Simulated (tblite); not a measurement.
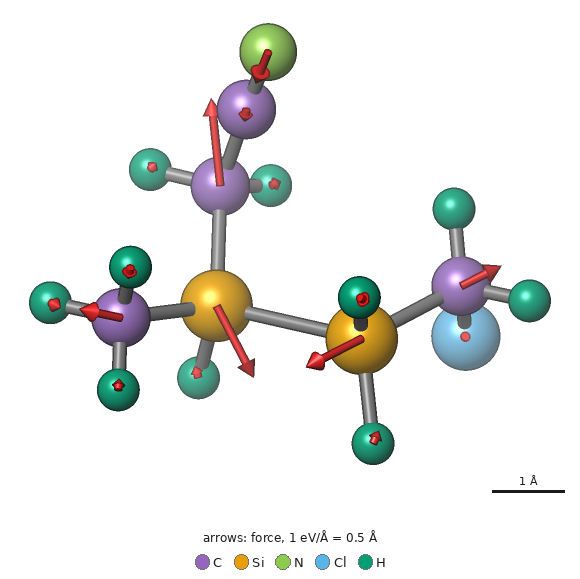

Starting geometry of C$_{4}$H$_{10}$ClNSi$_{2}$ with the computed forces as red arrows. The picture is a ball-and-stick view, seen at a tilt.

These are results of GFN2-xTB geometry optimisation, gas phase (tblite), not measurements. 

Is this structure relaxed? If not, where do the atoms go?

It isn't relaxed: the largest force vector, on a C atom, is 2.49 eV/Å. The final displacements have little in common with the starting forces (cosine between the two patterns 0.14). The atom that moves furthest after the best rigid fit is the Cl atom (0.51 Å). Largest moves by element: Cl 0.51 Å, N 0.45 Å, H 0.36 Å, C 0.30 Å, Si 0.15 Å. Some distances before and after: C–Si 1.844 → 1.939 Å, C–Si 1.842 → 1.916 Å, C–C 1.478 → 1.424 Å, C–Si 1.851 → 1.904 Å. Among the angles between lasting bonds that change: Si–Si–H 107.9° → 115.8°, Si–Si–H 109.1° → 116.1°, C–Si–C 113.0° → 106.4°. The energy falls by 0.353 eV in 113 geometry steps.

Timing: the GFN2-xTB geometry optimisation behind this (18 atoms in its input) took 2.8 s of wall time on one thread of AMD EPYC, with a peak memory of 0.18 GiB. The host was shared with other jobs.
